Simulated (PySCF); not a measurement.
**Spin–spin coupling calculation of HF2 (charge −1)**

HF2, charge −1, computed with B3LYP/aug-pcJ-2 indirect spin-spin coupling, non-relativistic, gas phase (PySCF 2.14.0).

The geometry comes from this level: PBE0-D3(BJ)/def2-TZVPD.

Figures and captions count atoms from 1; the log counts them from 0 in places.

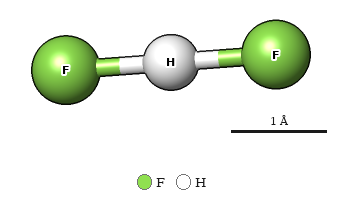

*The structure (ball-and-stick view, seen at a tilt).*

Input file
```
{"job": {"kind": "j", "xc": "B3LYP", "basis": "aug-pcJ-2"}, "charge": -1, "multiplicity": 1, "parts": [{"atoms": "0-1", "charge": 0, "multiplicity": 1}, {"atoms": "2-2", "charge": -1, "multiplicity": 1}]}
F      0.160930    -0.546972     0.528208
H     -0.653246    -0.340999    -0.246744
F     -1.467895    -0.133533    -1.022289
```

The first line tells a small driver script what to run in PySCF; the rest is the geometry in Å.

Machine: 1 CPU thread, shared host.

Launched with:
```bash
OMP_NUM_THREADS=1 python <driver script> task.json out
```

What the program printed
```
coarse grid: 2792 points
cycle   1  E = -200.3352661151  dE = -1.703e-01  |g| = 9.136e-01  |ddm| = 1.453e+00
cycle   2  E = -199.9578921035  dE =  3.774e-01  |g| = 1.830e+00  |ddm| = 1.608e+00
cycle   3  E = -200.4712596906  dE = -5.134e-01  |g| = 3.830e-02  |ddm| = 1.178e+00
cycle   4  E = -200.4715468900  dE = -2.872e-04  |g| = 1.763e-02  |ddm| = 1.030e-01
cycle   5  E = -200.4715905539  dE = -4.366e-05  |g| = 4.539e-03  |ddm| = 1.472e-02
cycle   6  E = -200.4715928504  dE = -2.297e-06  |g| = 2.375e-03  |ddm| = 3.119e-03
final grid: 28584 points
cycle   7  E = -200.4720211796  dE = -5.492e-05  |g| = 8.038e-03  |ddm| = 5.608e-02
cycle   8  E = -200.4720051456  dE =  1.603e-05  |g| = 1.342e-02  |ddm| = 8.082e-03
cycle   9  E = -200.4720296648  dE = -2.452e-05  |g| = 7.477e-04  |ddm| = 5.839e-03
cycle  10  E = -200.4720296811  dE = -1.635e-08  |g| = 6.425e-04  |ddm| = 5.904e-04
cycle  11  E = -200.4720297380  dE = -5.689e-08  |g| = 3.486e-05  |ddm| = 2.716e-04
cycle  12  E = -200.4720297382  dE = -1.536e-10  |g| = 4.218e-06  |ddm| = 2.732e-05
converged SCF energy = -200.4720297382

Indirect spin-spin couplings (Hz)
  i      j    bonds     total        FC       PSO       DSO        SD
  0 F    1 H    1     42.958    22.450    24.137     3.768    -7.398
  0 F    2 F   99      5.996   249.893  -269.476    -0.523    26.103
  1 H    2 F   99     41.854    21.514    23.934     3.776    -7.371

== part 1 alone, relaxed ==
coarse grid: 1712 points
cycle   1  E = -100.4580714533  dE = -2.797e-02  |g| = 5.278e-01  |ddm| = 5.838e-01
cycle   2  E = -100.3920106218  dE =  6.606e-02  |g| = 8.816e-01  |ddm| = 5.396e-01
cycle   3  E = -100.5018241932  dE = -1.098e-01  |g| = 2.524e-02  |ddm| = 3.194e-01
cycle   4  E = -100.5019142109  dE = -9.002e-05  |g| = 5.466e-03  |ddm| = 1.247e-02
cycle   5  E = -100.5019172446  dE = -3.034e-06  |g| = 5.675e-04  |ddm| = 1.739e-03
final grid: 16976 points
cycle   6  E = -100.4976626180  dE = -4.366e-05  |g| = 2.462e-03  |ddm| = 2.411e-02
cycle   7  E = -100.4976621748  dE =  4.432e-07  |g| = 2.885e-03  |ddm| = 1.437e-03
cycle   8  E = -100.4976632591  dE = -1.084e-06  |g| = 4.796e-04  |ddm| = 1.079e-03
cycle   9  E = -100.4976632868  dE = -2.771e-08  |g| = 1.644e-05  |ddm| = 1.291e-04
cycle  10  E = -100.4976632869  dE = -2.873e-11  |g| = 3.177e-06  |ddm| = 9.660e-06
converged SCF energy = -100.4976632869

Indirect spin-spin couplings (Hz)
  i      j    bonds     total        FC       PSO       DSO        SD
  0 F    1 H    1    431.429   228.895   204.241    -0.192    -1.516
```

Key numbers

```tsv
quantity	value
outcome	converged
total energy	−200.472030 hartree
HOMO	−2.71 eV
LUMO	3.95 eV
wall time	3.9 s
peak memory	0.5 GiB
```

Hardware: one thread of Arm Neoverse V1. The machine was shared with other jobs.
